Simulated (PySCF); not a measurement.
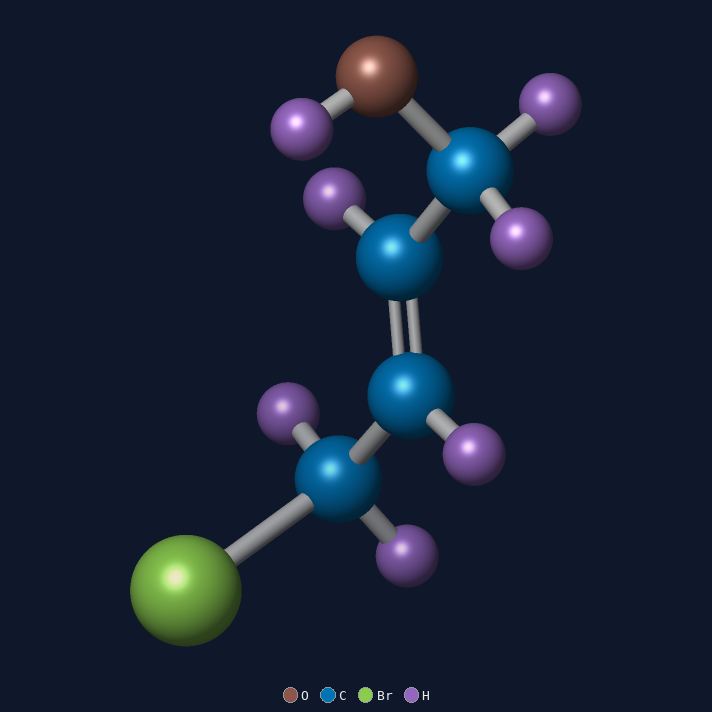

The geometry was computed by an optimisation with GFN2-xTB. No frequency run is at hand to confirm it as a minimum. Properties computed with B3LYP/pcJ-1 (pcSseg-1 on Br), gas phase (PySCF 2.14.0).

Computed properties:

The species is C4H7BrO (`OC/C=C/CBr`).
- dipole moment: 1.38 D
- HOMO energy (Kohn–Sham orbital): −7.30 eV
- LUMO energy (Kohn–Sham orbital): −1.11 eV
- HOMO–LUMO gap: 6.18 eV

The geometry is semi-empirical. Around Br such bond lengths and angles can be off by a tenth of an ångström or more and by several degrees, and values that hang on the shape move with them.

The PySCF run behind this (13 atoms in its input) took 76 s of wall time on one thread of Arm Neoverse N1, with a peak memory of 0.99 GiB. The host was shared with other jobs, which can slow a run.
